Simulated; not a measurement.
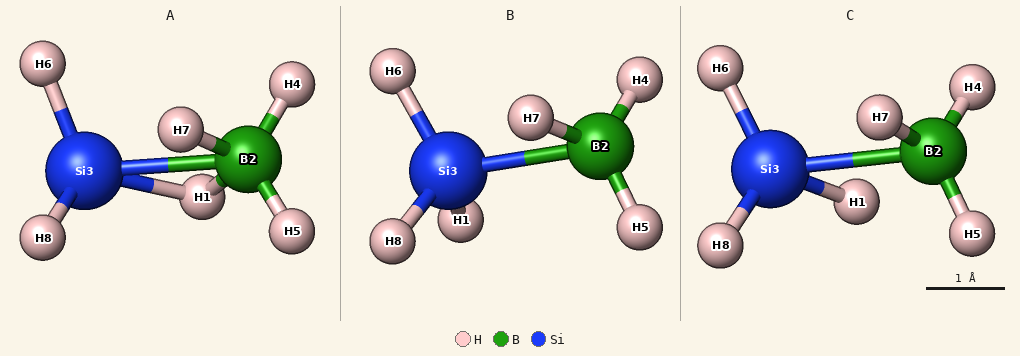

Three geometries of BSiH6 (multiplicity 2): a saddle point and the two minima that it joins, in shuffled order. The picture is a ball-and-stick view, seen at a tilt. Sticks join atoms that are closer than about 1.2 times the sum of their covalent radii (a little more with hydrogen).

Stationary points at PBE0-D4/def2-TZVP, single-point energies with CCSD(T)/CBS, r2SCAN-D4, B3LYP-D4, wB97M-V (def2-TZVPP where no basis is named). The energies are electronic, without zero-point or thermal terms, and both ends are the minima reached downhill from the saddle, with any fragments still in contact. CCSD(T)/CBS stands for a frozen-core estimate: MP2 correlation extrapolated from def2-TZVPP and def2-QZVPP, CCSD(T) minus MP2 from the smaller set.

Question: Identify the saddle point and describe the reaction.

Answer: Frame C is the saddle point. A bond breaks: H1–B2 (1.28 → 1.83 → 2.86 Å). The saddle has one imaginary mode, 1019i cm⁻¹. With CCSD(T)/CBS the barrier is 0.47 eV from A and 0.68 eV from B, and B lies 0.21 eV below A.

| level | barrier from A (eV) | barrier from B (eV) | B less A (eV) |
| --- | --- | --- | --- |
| CCSD(T)/CBS | 0.47 | 0.68 | −0.21 |
| r2SCAN-D4 | 0.45 | 0.60 | −0.15 |
| B3LYP-D4 | 0.43 | 0.65 | −0.22 |
| wB97M-V | 0.44 | 0.63 | −0.19 |

Wall time of the runs with 8 atoms in the input, where recorded: B3LYP-D4/def2-TZVPP (3 runs), 1.9 to 2 s each; r2SCAN-D4/def2-TZVPP (3 runs), 3.3 to 3.6 s each; wB97M-V/def2-TZVPP (3 runs), 7 to 8 s each; PBE0-D4/def2-TZVP vibrational analysis (3 runs), 45 to 46 s each. They ran on 2 threads of Arm Neoverse V2. This isn't a like-for-like benchmark. The hosts were shared, and the program was a development build.
